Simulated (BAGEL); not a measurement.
**One shape, several levels: C5H12 (pentane)**

Wanted: a comparison of 3 runs (B3LYP/6-31G*, PBE0/6-31G*, RI-MP2/6-31G*) of C5H12 (pentane). 

The results are computed with BAGEL 1.2.2.

4 further runs of the same task are left out: 2 that didn't finish, 2 set aside as unsound or not needed. Runs told in other sessions of the task aren't counted.

**1. The structure to begin with**

C5H12 has 17 atoms, charge 0, and is taken as a singlet. SMILES: `CCCCC`. The coordinates come from a PBE0-D4/def2-TZVP relaxation. This is one conformer, not always the lowest.

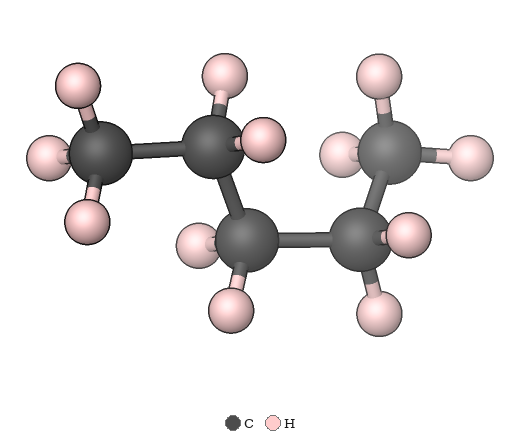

The structure, seen from a chosen angle (carbon dark grey, hydrogen pink).

**2. The energy at B3LYP/6-31G(d) (density fitting with cc-pvqz-jkfit, spherical functions) (run 1)**

dft.json

```json
{ "bagel" : [

{
  "title" : "molecule",
  "basis" : "6-31gs.json",
  "df_basis" : "cc-pvqz-jkfit",
  "angstrom" : true,
  "geometry" : [
    { "atom" : "C", "xyz" : [      -0.346980,       0.370840,       2.362590 ] },
    { "atom" : "C", "xyz" : [       0.309780,       0.295770,       0.995020 ] },
    { "atom" : "C", "xyz" : [      -0.427630,      -0.630520,       0.040160 ] },
    { "atom" : "C", "xyz" : [       0.233280,      -0.789610,      -1.322960 ] },
    { "atom" : "C", "xyz" : [       0.270320,       0.487360,      -2.147230 ] },
    { "atom" : "H", "xyz" : [       0.196560,       1.038290,       3.035310 ] },
    { "atom" : "H", "xyz" : [      -0.388970,      -0.615110,       2.834260 ] },
    { "atom" : "H", "xyz" : [      -1.373370,       0.740980,       2.285710 ] },
    { "atom" : "H", "xyz" : [       0.369380,       1.301640,       0.567010 ] },
    { "atom" : "H", "xyz" : [       1.344910,      -0.050720,       1.101480 ] },
    { "atom" : "H", "xyz" : [      -0.519460,      -1.617010,       0.509840 ] },
    { "atom" : "H", "xyz" : [      -1.453670,      -0.264510,      -0.095750 ] },
    { "atom" : "H", "xyz" : [      -0.300300,      -1.562810,      -1.885630 ] },
    { "atom" : "H", "xyz" : [       1.253870,      -1.166290,      -1.185190 ] },
    { "atom" : "H", "xyz" : [       0.870750,       1.264040,      -1.668190 ] },
    { "atom" : "H", "xyz" : [      -0.736970,       0.890030,      -2.290340 ] },
    { "atom" : "H", "xyz" : [       0.698480,       0.307610,      -3.136090 ] }
  ]
},

{ "title" : "ks", "xc_func" : "b3lyp" },

{ "title" : "print", "file" : "orbitals.molden", "orbitals" : true }

]}
```

The basis set 6-31G* is read from a file made from the Basis Set Exchange's data (not shown).

Command:

```bash
$ BAGEL_NUM_THREADS=1 BAGEL dft.json > dft.out
```

Output:

```text
* using 1 threads per process

  ===============================================================
  ===============================================================

  *** Geometry ***

  { "atom" : "C", "xyz" : [     -0.655697,      0.700786,      4.464648 ] },
  { "atom" : "C", "xyz" : [      0.585399,      0.558924,      1.880315 ] },
  { "atom" : "C", "xyz" : [     -0.808104,     -1.191510,      0.075891 ] },
[... 13 lines of this table left out ...]
  { "atom" : "H", "xyz" : [      1.319936,      0.581299,     -5.926351 ] },

  Number of auxiliary basis functions:     1142

  Since a DF basis is specified, we compute 2- and 3-index integrals:
    o Being stored without compression. Storage requirement is 0.081 GB

  Number of basis functions:       94
  Number of electrons      :       42

    * METHOD: MOLECULE                             4.03

  *** Kohn-Sham DFT ***

    * Removing 35638 points whose weight is below 1.00e-10
    * Grid points: 217764

  === Nuclear Repulsion ===
   188.0864607865

       - DIIS with orbital gradients will be used.

  === KS iteration (b3lyp / 6-31gs.json) ===
      0       -152.50707840          0.14880303           1.55
      1       -111.88753583          0.14885466           1.64
      2       -129.70268408          0.20706472           1.49
[... 16 lines of this table left out ...]
     19       -197.76642534          0.00000001           1.51
    * SCF iteration converged.

    * Permanent dipole moment:
           (   -0.011196,     0.009825,     0.011160) a.u.

    * METHOD: KS                                  35.76

    * METHOD: PRINT                                0.04

  ===============================================================
```

Wall time 40 s (1 thread of Intel Xeon Platinum 8259CL at 2.50GHz (Skylake/Cascade Lake), shared host); peak memory 0.92 GiB.

**3. The energy at PBE0/6-31G(d) (density fitting with cc-pvqz-jkfit, spherical functions) (run 2)**

job.json

```json
{ "bagel": [

{
  "title": "molecule",
  "basis": "6-31gs.json",
  "df_basis": "cc-pvqz-jkfit",
  "angstrom": true,
  "geometry": [
    { "atom": "C", "xyz": [   -0.346980,    0.370840,    2.362590 ] },
    { "atom": "C", "xyz": [    0.309780,    0.295770,    0.995020 ] },
    { "atom": "C", "xyz": [   -0.427630,   -0.630520,    0.040160 ] },
    { "atom": "C", "xyz": [    0.233280,   -0.789610,   -1.322960 ] },
    { "atom": "C", "xyz": [    0.270320,    0.487360,   -2.147230 ] },
    { "atom": "H", "xyz": [    0.196560,    1.038290,    3.035310 ] },
    { "atom": "H", "xyz": [   -0.388970,   -0.615110,    2.834260 ] },
    { "atom": "H", "xyz": [   -1.373370,    0.740980,    2.285710 ] },
    { "atom": "H", "xyz": [    0.369380,    1.301640,    0.567010 ] },
    { "atom": "H", "xyz": [    1.344910,   -0.050720,    1.101480 ] },
    { "atom": "H", "xyz": [   -0.519460,   -1.617010,    0.509840 ] },
    { "atom": "H", "xyz": [   -1.453670,   -0.264510,   -0.095750 ] },
    { "atom": "H", "xyz": [   -0.300300,   -1.562810,   -1.885630 ] },
    { "atom": "H", "xyz": [    1.253870,   -1.166290,   -1.185190 ] },
    { "atom": "H", "xyz": [    0.870750,    1.264040,   -1.668190 ] },
    { "atom": "H", "xyz": [   -0.736970,    0.890030,   -2.290340 ] },
    { "atom": "H", "xyz": [    0.698480,    0.307610,   -3.136090 ] }
  ]
},
{
  "title": "ks",
  "xc_func": "pbe0"
},
{
  "title": "print",
  "file": "orbitals.molden",
  "orbitals": true
}

]}
```

The basis set 6-31G* is read from a file made from the Basis Set Exchange's data (not shown).

Command:

```bash
$ BAGEL_NUM_THREADS=1 BAGEL job.json > job.out
```

Output:

```text
* using 1 threads per process

  ===============================================================
  ===============================================================

  *** Geometry ***

  { "atom" : "C", "xyz" : [     -0.655697,      0.700786,      4.464648 ] },
  { "atom" : "C", "xyz" : [      0.585399,      0.558924,      1.880315 ] },
  { "atom" : "C", "xyz" : [     -0.808104,     -1.191510,      0.075891 ] },
[... 13 lines of this table left out ...]
  { "atom" : "H", "xyz" : [      1.319936,      0.581299,     -5.926351 ] },

  Number of auxiliary basis functions:     1142

  Since a DF basis is specified, we compute 2- and 3-index integrals:
    o Being stored without compression. Storage requirement is 0.081 GB

  Number of basis functions:       94
  Number of electrons      :       42

    * METHOD: MOLECULE                             3.79

  *** Kohn-Sham DFT ***

    * Removing 35638 points whose weight is below 1.00e-10
    * Grid points: 217764

  === Nuclear Repulsion ===
   188.0864607865

       - DIIS with orbital gradients will be used.

  === KS iteration (pbe0 / 6-31gs.json) ===
      0       -152.25214059          0.14838481           1.65
      1       -111.73472602          0.14782109           1.70
      2       -130.86554437          0.20406348           1.63
[... 14 lines of this table left out ...]
     17       -197.51135442          0.00000000           1.48
    * SCF iteration converged.

    * Permanent dipole moment:
           (   -0.010092,     0.011956,     0.011035) a.u.

    * METHOD: KS                                  31.01

    * METHOD: PRINT                                0.02

  ===============================================================
```

It took 35 s on 1 thread of Intel Xeon Platinum 8259CL at 2.50GHz (Skylake/Cascade Lake), shared host; peak memory 0.92 GiB.

**4. The energy at RI-MP2/6-31G(d) (density fitting with cc-pvqz-jkfit, spherical functions) (run 3)**

job.json

```json
{ "bagel" : [

{
  "title" : "molecule",
  "basis" : "6-31gs.json",
  "df_basis" : "cc-pvqz-jkfit",
  "angstrom" : true,
  "geometry" : [
    { "atom" : "C", "xyz" : [   -0.346980,    0.370840,    2.362590 ] },
    { "atom" : "C", "xyz" : [    0.309780,    0.295770,    0.995020 ] },
    { "atom" : "C", "xyz" : [   -0.427630,   -0.630520,    0.040160 ] },
    { "atom" : "C", "xyz" : [    0.233280,   -0.789610,   -1.322960 ] },
    { "atom" : "C", "xyz" : [    0.270320,    0.487360,   -2.147230 ] },
    { "atom" : "H", "xyz" : [    0.196560,    1.038290,    3.035310 ] },
    { "atom" : "H", "xyz" : [   -0.388970,   -0.615110,    2.834260 ] },
    { "atom" : "H", "xyz" : [   -1.373370,    0.740980,    2.285710 ] },
    { "atom" : "H", "xyz" : [    0.369380,    1.301640,    0.567010 ] },
    { "atom" : "H", "xyz" : [    1.344910,   -0.050720,    1.101480 ] },
    { "atom" : "H", "xyz" : [   -0.519460,   -1.617010,    0.509840 ] },
    { "atom" : "H", "xyz" : [   -1.453670,   -0.264510,   -0.095750 ] },
    { "atom" : "H", "xyz" : [   -0.300300,   -1.562810,   -1.885630 ] },
    { "atom" : "H", "xyz" : [    1.253870,   -1.166290,   -1.185190 ] },
    { "atom" : "H", "xyz" : [    0.870750,    1.264040,   -1.668190 ] },
    { "atom" : "H", "xyz" : [   -0.736970,    0.890030,   -2.290340 ] },
    { "atom" : "H", "xyz" : [    0.698480,    0.307610,   -3.136090 ] }
  ]
},
{ "title" : "hf", "charge" : 0 },
{ "title" : "mp2", "charge" : 0, "ncore" : 5 }

]}
```

The basis set 6-31G* is read from a file made from the Basis Set Exchange's data (not shown).

Command:

```bash
$ BAGEL_NUM_THREADS=1 BAGEL job.json > job.out
```

Output:

```text
* using 1 threads per process

  ===============================================================
  ===============================================================

  *** Geometry ***

  { "atom" : "C", "xyz" : [     -0.655697,      0.700786,      4.464648 ] },
  { "atom" : "C", "xyz" : [      0.585399,      0.558924,      1.880315 ] },
  { "atom" : "C", "xyz" : [     -0.808104,     -1.191510,      0.075891 ] },
[... 13 lines of this table left out ...]
  { "atom" : "H", "xyz" : [      1.319936,      0.581299,     -5.926351 ] },

[... 23 lines left out ...]
    * SCF iteration converged.
[... 1 line left out ...]
    * Permanent dipole moment:
[... 2 lines left out ...]
    * METHOD: HF                                   5.31

  *** RHF ***

  === Nuclear Repulsion ===
   188.0864607865

      * DIIS with orbital gradients will be used.

  === RHF iteration (6-31gs.json) ===
      0       -196.32974702          0.00000000           0.40
    * SCF iteration converged.

    * Permanent dipole moment:
           (   -0.012300,     0.013053,     0.010605) a.u.

  === DF-MP2 calculation ===

    * freezing 5 orbitals
    * 3-index integral transformation done
    * assembly done

      MP2 correlation energy:   -0.6542441869      0.35

      MP2 total energy:       -196.9839912099

    * METHOD: MP2                                  1.27

  ===============================================================
```

Wall time 11 s (1 thread of Intel Xeon Platinum 8259CL at 2.50GHz (Skylake/Cascade Lake), shared host); peak memory 0.28 GiB.

**5. All runs side by side**

```
run                                                                    level  frozen core orbitals  energy (Eh)  dipole moment (D)  HOMO energy (eV)  LUMO energy (eV)  wall time
  1   B3LYP/6-31G* (density fitting with cc-pvqz-jkfit, spherical functions)                     –  -197.766425               0.05             -8.39              2.52       40 s
  2    PBE0/6-31G* (density fitting with cc-pvqz-jkfit, spherical functions)                     –  -197.511354               0.05             -8.62              2.86       35 s
  3  RI-MP2/6-31G* (density fitting with cc-pvqz-jkfit, spherical functions)                     5  -196.983991                  –                 –                 –       11 s
```

**6. What came out**

| quantity | value |
| --- | --- |
| run 3: total energy | -196.98399 Eh |
| run 3: correlation energy (5 core orbitals frozen) | -654.2 mEh |

Totals of different functionals can't be ranked against each other. All runs together took 86 s, the longest 40 s.
